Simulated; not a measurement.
# Where the states of amorphous Li₃PS₄ lie

Amorphous Li₃PS₄. The cell has 112 atoms. It was melted and quenched with a machine-learned potential, then relaxed with the functional used here. Calculated with the RPBE functional (a plane-wave cutoff of 420 eV and the Γ point alone). The curves show what each element contributes.

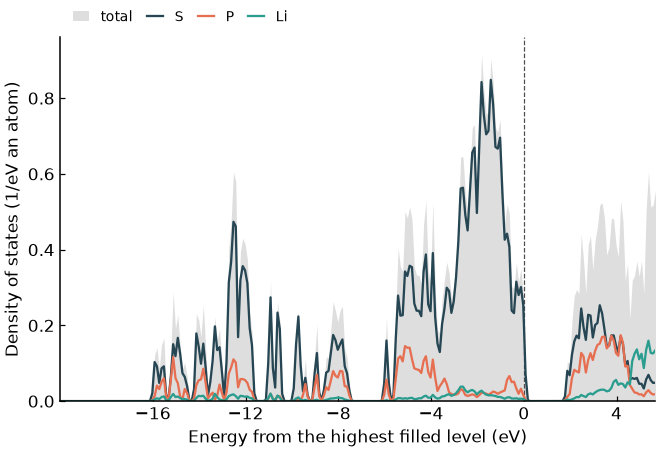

The gap between the highest filled and the lowest empty level is 1.9 eV. Only the Γ point was run; other k-points may narrow this a little. The uppermost 1.5 eV of filled states are almost all S p. In the first eV above the gap, S p has the largest share (about 50 %). The coloured curves come from projections on atomic orbitals, which miss part of the empty states. Gaps from RPBE are as a rule too small. Another cell of the same composition would give somewhat different levels, above all at the edges of the gap, where single levels can stand apart from the rest.

The run (SCF and DOS, RPBE, Li3PS4, 112 atoms, k-mesh 1×1×1, cutoff 420 eV) took 49 s on 4 threads of Arm Neoverse V1, shared host.
